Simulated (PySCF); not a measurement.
## Electronic structure of C₃H₇OSi (SMILES C[Si](C)C=O) (doublet) in real space

The calculation's input:

```
{"job": {"kind": "epr", "basis": "pcH-1"}, "charge": 0, "multiplicity": 2}
C      1.657948    -0.654913     0.151224
Si    -0.016772     0.193795    -0.084606
C     -1.541248    -0.813600     0.424312
C     -0.167443     1.906755    -0.754930
O      0.805277     2.591775    -1.087278
H      2.455130     0.020721    -0.146574
H      1.740585    -1.557751    -0.451153
H      1.823260    -0.934901     1.190199
H     -1.514151    -1.059997     1.482736
H     -1.594373    -1.749258    -0.126565
H     -2.459701    -0.265398     0.236527
H     -1.187313     2.322088    -0.859918
```

Command:

```sh
OMP_NUM_THREADS=1 python probes_run.py task.json out
```

Geometry: GFN2-xTB.

Computed with PySCF, UKS B3LYP, pcH-1 on C H O Si, non-relativistic, mean-field spin-orbit, GIAO.

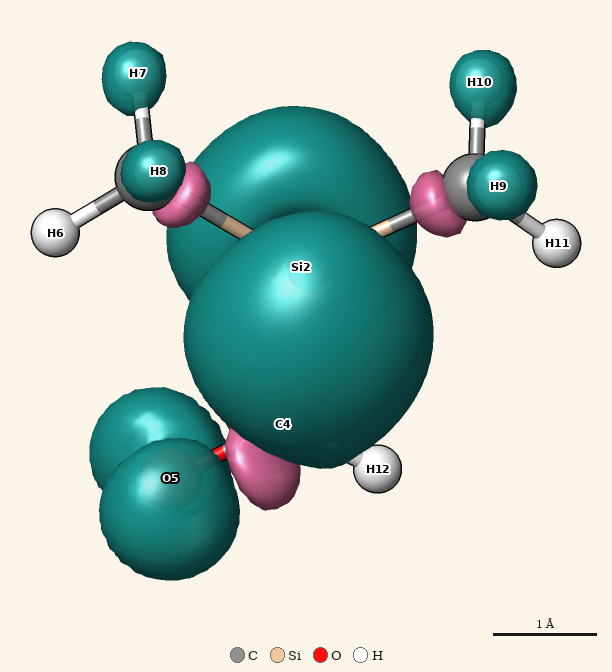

Figure 1. Isosurfaces of the spin density (α minus β) at +0.015 (teal) and −0.015 e/Å³ (pink), seen at a tilt.

Which atoms carry the spin?

Answer. The unpaired spin (1 electron) lies mostly on Si2 (about 0.6), O5 (about 0.2) and C4 (about 0.1), in electrons by Hirshfeld's partition.

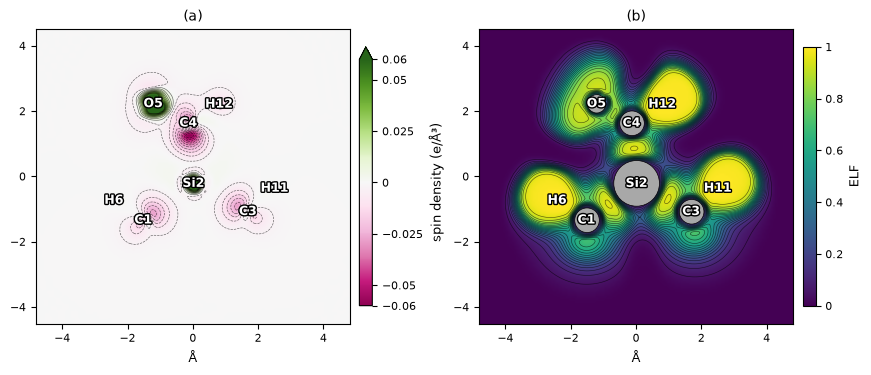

Figure 2. (a) spin density (α minus β); (b) electron localisation function on the plane of atoms Si2, C1 and H6. Grey discs cover the atomic cores in the ELF map.

What do the fields say about this system?

Answer. Atoms in the plane: C, Si, O and H. C–O (1.24 Å): the ELF peaks at about 0.85 between the atoms: a short, strongly polar bond. C–Si (1.85 Å): the ELF peaks at about 0.95 between the atoms; localised, covalent bonding. C–H (1.09 Å): the ELF climbs to about 1 towards the hydrogen, as it does in any bond to H: a covalent bond by its length. C–Si (1.89 Å): the ELF peaks at about 0.95 between the atoms; a covalent bond. The ELF also peaks beside O5, away from the bonds: non-bonding electrons, paired or unpaired.

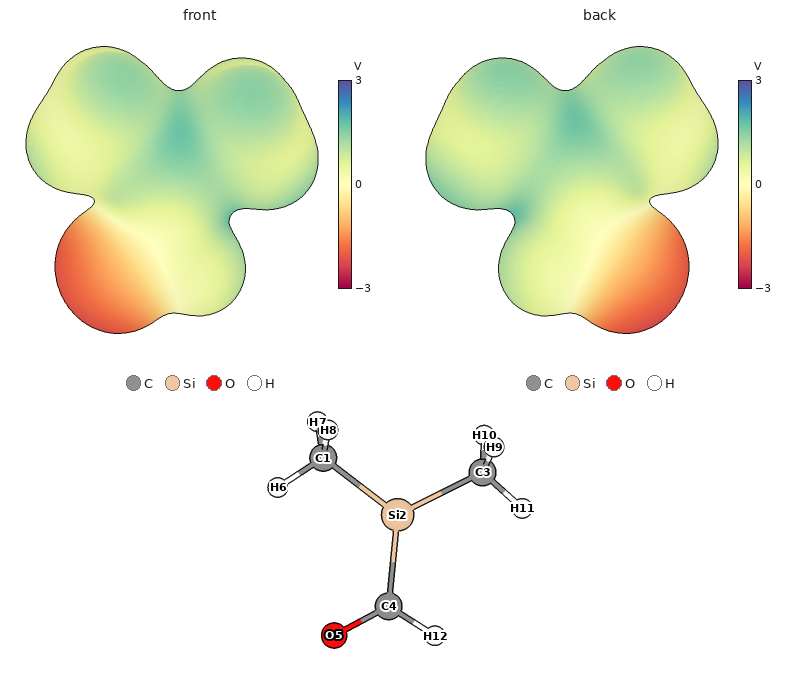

Figure 3. The electrostatic potential painted on the density surface at 0.004 e/bohr³, seen from the front and from behind; the colour scale runs from red (negative) to blue (positive). The bare structure is drawn below in the same view.

Describe the electrostatic potential map.

Answer. The most negative region (about −2.2 V) lies over O5, the most positive (about +1.7 V) over Si2. O5 is a likely acceptor of a hydrogen bond.

The PySCF run behind this (12 atoms in its input) took 28 s on one thread of Arm Neoverse V2, with a peak memory of 0.7 GiB. The host was shared with other jobs.
